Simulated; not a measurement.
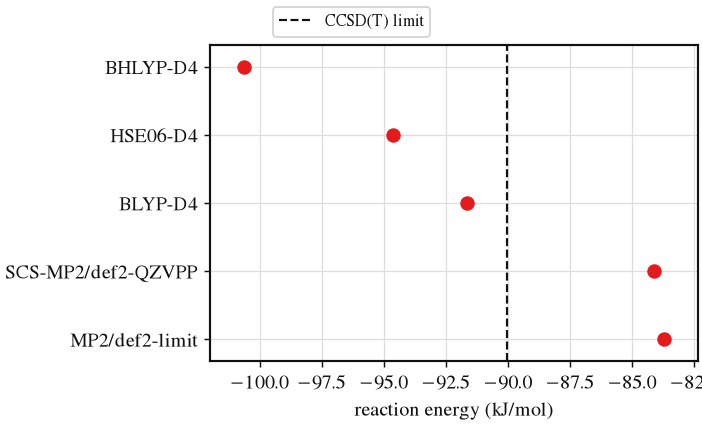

Electronic reaction energy of GaHOF₂ ([OH][Ga]([F])[F]) + C₂H₆BBrS (CCB(S)Br) → GaHSF₂ ([F][Ga]([F])[SH]) + C₂H₆BBrO (CCB(O)Br) (SMILES in brackets) at several levels (functionals in def2-TZVPP unless a basis is named), isolated molecules at PBE0-D4 triple-zeta geometries, minima by their frequencies, no zero-point or thermal terms. The line is frozen-core CCSD(T) at the basis limit (MP2 extrapolated from triple and quadruple zeta, plus CCSD(T) less MP2 in a smaller set). The distance of SCS-MP2/def2-QZVPP to the limit includes basis error.

Q: Which level comes closest to the line (CCSD(T) limit), and which misses most?

A: Closest BLYP-D4 (−91.7 kJ/mol), against −90.1 kJ/mol; farthest BHLYP-D4 (−100.6 kJ/mol).

Q: What do zero-point energy and temperature add?

A: Zero-point change 2.5 kJ/mol; at 298.15 K and 1 bar the CCSD(T) limit plus thermal terms gives an enthalpy of reaction of −87.6 and a free energy of −87.2 kJ/mol (harmonic PBE0-D4 modes, ideal gas).

Known limits of this run: no scalar relativity up to krypton; outer-core shells are correlated without core-valence functions, which makes the correlated values less sure; one conformer of each flexible molecule.
